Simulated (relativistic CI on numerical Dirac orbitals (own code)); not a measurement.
# Cr⁴⁺: L2,3 absorption with charge transfer

Aim: the L2,3 absorption spectrum of Cr⁴⁺ in a cubic metal-ligand cluster, for 3 values of Delta.

The numbers are computed with relativistic CI on numerical Dirac orbitals (own code) version 3 (charge-transfer multiplet model of a cubic metal-ligand cluster with up to 1 ligand holes, Slater and spin-orbit integrals from Dirac-Coulomb-Breit ions, Slater integrals scaled by 0.8), except any that are marked as measured or tabulated.

## (1) Starting point

| Property | Result |
| --- | --- |
| ion | Cr⁴⁺ (Cr V) |
| nuclear charge | 24 |
| electrons | 20 |
| d electrons | 2 |
| ligand holes at most | 1 |
| parameters | in eV; Veg, Vt2g hoppings, tenDq and tenDqL metal and ligand splittings (negative tenDq: tetrahedral), red the scaling of hopping with a core hole |
| temperature | 300 K |
| widths | Lorentz 0.4 eV, Gauss 0.3 eV |

## (2) Delta = 0.4 eV

Settings, as recorded:

```ini
cluster ion=Cr4+ d2 ligand_holes=1 slater_scale=0.8
Delta=0.4 Udd=5.6 Upd=6.5 tenDq=1.55 tenDqL=1.4 Veg=1.85 Vt2g=-0.88 red=0.9
spectrum xas L2,3 T=300 lorentz=0.4 gauss=0.3
```

Run with:

```bash
python run_levels.py task.json out
```

The settings of every run stand in task.json; they run in order.

Main fields of the result record, rounded, cut to the lines that bear on the results:

```text
{
  "status": "converged",
  "curve, one point in 5 above 2 % of the maximum [energy, intensity] [eV from the first main peak; 1/eV]": [
    [-5.1, 0.003652],
    [-4.6, 0.01002],
    [-4.1, 0.01136],
    [-3.6, 0.01036],
    [-3.1, 0.008919],
    [-2.6, 0.02348],
    [-2.1, 0.03551],
    [-1.6, 0.05635],
    [-1.1, 0.06547],
    [-0.6, 0.09016],
    [-0.1, 0.1553],
    [0.4, 0.13],
    [0.9, 0.1],
    [1.4, 0.08658],
    [1.9, 0.07389],
    [2.4, 0.05979],
    [2.9, 0.04679],
    [3.4, 0.03339],
    [3.9, 0.03851],
    [4.4, 0.04585],
    [4.9, 0.04217],
    [5.4, 0.03623],
    [5.9, 0.03261],
    [6.4, 0.05],
    [6.9, 0.05919],
    [7.4, 0.07998],
    [7.9, 0.09277],
    [8.4, 0.07196],
    "... 13 more rows left out ..."
  ],
  "weights": [0.49146, 0.50854],
  "n_d": 2.50854,
  "n_eg": 0.463272,
  "ground_S": 0.999828,
  "ground_energy [eV]": -6.25333,
  "cluster_levels [E_eV, degeneracy, S, weight_dn]": [
    [1.776e-15, 2, 0.9998, 0.4916],
    [0.001073, 3, 0.9998, 0.4915],
    [0.05004, 3, 1, 0.4906],
    [0.07423, 1, 1, 0.49],
    [1.572, 7, 1.695, 3.111e-05],
    [1.572, 2, 2, 6.488e-05],
    [1.572, 1, 2, 9.729e-05],
    [1.572, 3, 1.714, 0.0001338],
    [1.572, 3, 1.212, 0.0001749],
    [1.727, 3, 0.4908, 0.4935],
    [1.775, 1, 1, 0.49],
    [1.781, 2, 0.01111, 0.4892],
    [1.805, 3, 1, 0.4904],
    [1.806, 2, 0.9983, 0.4902],
    [1.818, 3, 0.7338, 0.4906],
    [2.68, 1, 0.998, 0.3175],
    [2.706, 3, 1.002, 0.3182],
    [2.751, 3, 1, 0.3205],
    [2.752, 2, 0.9995, 0.3202],
    [2.972, 15, 2, 5.488e-06],
    [2.999, 2, 1.001, 0.004273],
    [2.999, 3, 1.001, 0.004476],
    "... 2 more rows left out ..."
  ],
  "atomic [eV]": {"ground": {"F2dd": 9.37665, "F4dd": 5.90558, "zeta_d": 0.0385797}, "final": {"F2dd": 9.99517, "F4dd": 6.29603, "zeta_d": 0.0531523, "zeta_core": 5.61633, "F2cd": 5.79538, "G1cd": 4.39329, "G3cd": 2.49683}}
}
```

Run time: 4.4 s. Hardware: 1 thread of Neoverse-V1, shared host; peak memory 0.22 GiB.

## (3) Delta = -1.6 eV

Settings, as recorded:

```ini
cluster ion=Cr4+ d2 ligand_holes=1 slater_scale=0.8
Delta=-1.6 Udd=5.6 Upd=6.5 tenDq=1.55 tenDqL=1.4 Veg=1.85 Vt2g=-0.88 red=0.9
spectrum xas L2,3 T=300 lorentz=0.4 gauss=0.3
```

Main fields:

```text
{
  "status": "converged",
  "curve, one point in 8 above 2 % of the maximum [energy, intensity] [eV from the first main peak; 1/eV]": [
    [-5.2, 0.003173],
    [-4.4, 0.00815],
    [-3.6, 0.01267],
    [-2.8, 0.01437],
    [-2, 0.03929],
    [-1.2, 0.06393],
    [-0.4, 0.1133],
    [0.4, 0.1286],
    [1.2, 0.09667],
    [2, 0.07769],
    [2.8, 0.04858],
    [3.6, 0.03544],
    [4.4, 0.04397],
    [5.2, 0.04452],
    [6, 0.03562],
    [6.8, 0.05941],
    [7.6, 0.09331],
    [8.4, 0.06873],
    [9.2, 0.08694],
    [10, 0.0689],
    [10.8, 0.03901],
    [11.6, 0.01894],
    [12.4, 0.01034],
    [13.2, 0.007427],
    [14, 0.00563],
    [14.8, 0.004311]
  ],
  "weights": [0.358786, 0.641214],
  "n_d": 2.64121,
  "n_eg": 0.565906,
  "ground_S": 1.00013,
  "ground_energy [eV]": -7.40427,
  "cluster_levels [E_eV, degeneracy, S, weight_dn]": [
    [0, 2, 1, 0.3591],
    [0.0007139, 3, 1, 0.3588],
    [0.04747, 3, 1.001, 0.3576],
    [0.07039, 1, 1.001, 0.3568],
    [0.7225, 7, 1.698, 7.329e-07],
    [0.7228, 2, 1.999, 0.0001346],
    [0.7232, 1, 1.999, 0.0003125],
    [0.7233, 3, 1.706, 0.0003399],
    [0.7234, 3, 1.214, 0.0003893],
    [1.72, 3, 0.6731, 0.3473],
    [1.747, 1, 1, 0.3314],
    [1.777, 3, 1.002, 0.3322],
    [1.777, 2, 0.9529, 0.3335],
    [1.779, 2, 0.1372, 0.3579],
    [1.803, 3, 0.5644, 0.3481],
    [2.123, 15, 2, 1.56e-05],
    [2.145, 2, 1, 0.002703],
    [2.145, 3, 1, 0.002797],
    [2.147, 3, 1, 0.003552],
    [2.148, 1, 0.9998, 0.003889],
    [2.258, 3, 1.892, 0.003221],
    [2.259, 3, 1.984, 0.0003779],
    "... 2 more rows left out ..."
  ],
  "atomic [eV]": {"ground": {"F2dd": 9.37665, "F4dd": 5.90558, "zeta_d": 0.0385797}, "final": {"F2dd": 9.99517, "F4dd": 6.29603, "zeta_d": 0.0531523, "zeta_core": 5.61633, "F2cd": 5.79538, "G1cd": 4.39329, "G3cd": 2.49683}}
}
```

Run time: 4.3 s. Hardware: 1 thread of Neoverse-V1, shared host; peak memory 0.23 GiB.

## (4) Delta = 1.4 eV

Settings, as recorded:

```ini
cluster ion=Cr4+ d2 ligand_holes=1 slater_scale=0.8
Delta=1.4 Udd=5.6 Upd=6.5 tenDq=1.55 tenDqL=1.4 Veg=1.85 Vt2g=-0.88 red=0.9
spectrum xas L2,3 T=300 lorentz=0.4 gauss=0.3
```

Main fields:

```text
{
  "status": "converged",
  "curve, one point in 8 above 2 % of the maximum [energy, intensity] [eV from the first main peak; 1/eV]": [
    [-5.1, 0.00369],
    [-4.3, 0.009482],
    [-3.5, 0.008423],
    [-2.7, 0.02027],
    [-1.9, 0.04238],
    [-1.1, 0.06186],
    [-0.3, 0.1368],
    [0.5, 0.1257],
    [1.3, 0.08626],
    [2.1, 0.06493],
    [2.9, 0.04629],
    [3.7, 0.03355],
    [4.5, 0.04411],
    [5.3, 0.03495],
    [6.1, 0.0397],
    [6.9, 0.05977],
    [7.7, 0.1016],
    [8.5, 0.08126],
    [9.3, 0.08793],
    [10.1, 0.05953],
    [10.9, 0.02887],
    [11.7, 0.01776],
    [12.5, 0.008831],
    [13.3, 0.006035],
    [14.1, 0.004271],
    [14.9, 0.003483]
  ],
  "weights": [0.558138, 0.441862],
  "n_d": 2.44186,
  "n_eg": 0.410488,
  "ground_S": 0.999791,
  "ground_energy [eV]": -5.77849,
  "cluster_levels [E_eV, degeneracy, S, weight_dn]": [
    [1.776e-15, 2, 0.9998, 0.5583],
    [0.00118, 3, 0.9998, 0.5582],
    [0.05101, 3, 1, 0.5574],
    [0.0757, 1, 0.9999, 0.5569],
    [1.724, 3, 0.5075, 0.563],
    [1.771, 1, 1, 0.5673],
    [1.784, 2, 0.03078, 0.5546],
    [1.801, 3, 1, 0.5675],
    [1.802, 2, 0.9909, 0.5671],
    [1.815, 3, 0.7198, 0.5633],
    [2.097, 7, 1.699, 1.045e-05],
    [2.097, 2, 2, 5.224e-05],
    [2.097, 1, 2, 8.784e-05],
    [2.097, 3, 1.695, 0.0001135],
    [2.097, 3, 1.225, 0.000146],
    [2.835, 1, 0.9966, 0.4218],
    [2.86, 3, 1, 0.4233],
    [2.902, 3, 0.999, 0.427],
    [2.903, 2, 0.999, 0.4268],
    [3.3, 1, 0.01355, 0.4508],
    [3.497, 15, 2, 1.95e-06],
    [3.522, 2, 1, 0.00129],
    "... 2 more rows left out ..."
  ],
  "atomic [eV]": {"ground": {"F2dd": 9.37665, "F4dd": 5.90558, "zeta_d": 0.0385797}, "final": {"F2dd": 9.99517, "F4dd": 6.29603, "zeta_d": 0.0531523, "zeta_core": 5.61633, "F2cd": 5.79538, "G1cd": 4.39329, "G3cd": 2.49683}}
}
```

Wall time 4.3 s (1 thread of Neoverse-V1, shared host); peak memory 0.25 GiB.

## (5) The spectra side by side

| run | d count | weight without ligand hole | ground S | up to four highest peaks (% of the highest), eV from the first main peak |
| --- | --- | --- | --- | --- |
| Delta = 0.4 eV | 2.51 | 0.49 | 1.00 | 0.0 (100), 7.7 (63), 8.9 (57), 9.5 (59) |
| Delta = -1.6 eV | 2.64 | 0.36 | 1.00 | 0.0 (100), 7.7 (66), 9.1 (61), 9.6 (56) |
| Delta = 1.4 eV | 2.44 | 0.56 | 1.00 | 0.0 (100), 7.7 (61), 8.9 (55), 9.6 (58) |

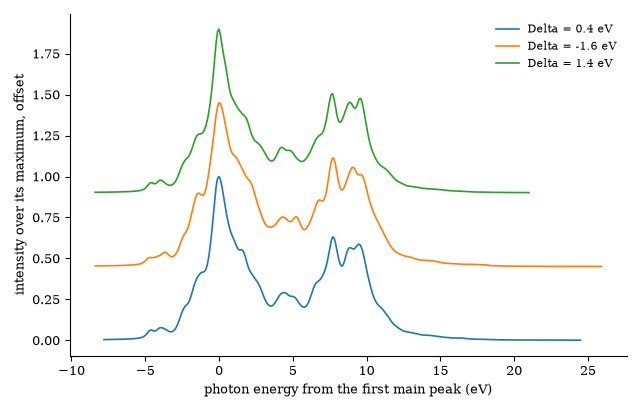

The spectra, each scaled to its maximum and offset.

## (6) Outcome

| quantity | value |
| --- | --- |
| d count | 2.44 to 2.64 |
| ground spin (effective S from ⟨S²⟩) | 1.00 |

What this shows: From Delta = -1.6 eV to Delta = 1.4 eV the ground-state d count goes from 2.64 to 2.44. In the first run the ligand-hole configurations outweigh d2 itself: the bond is strongly covalent. The space is cut at the given number of ligand holes while the last configuration still holds over a tenth of the ground state. The cluster parameters are drawn, not fitted to a compound.
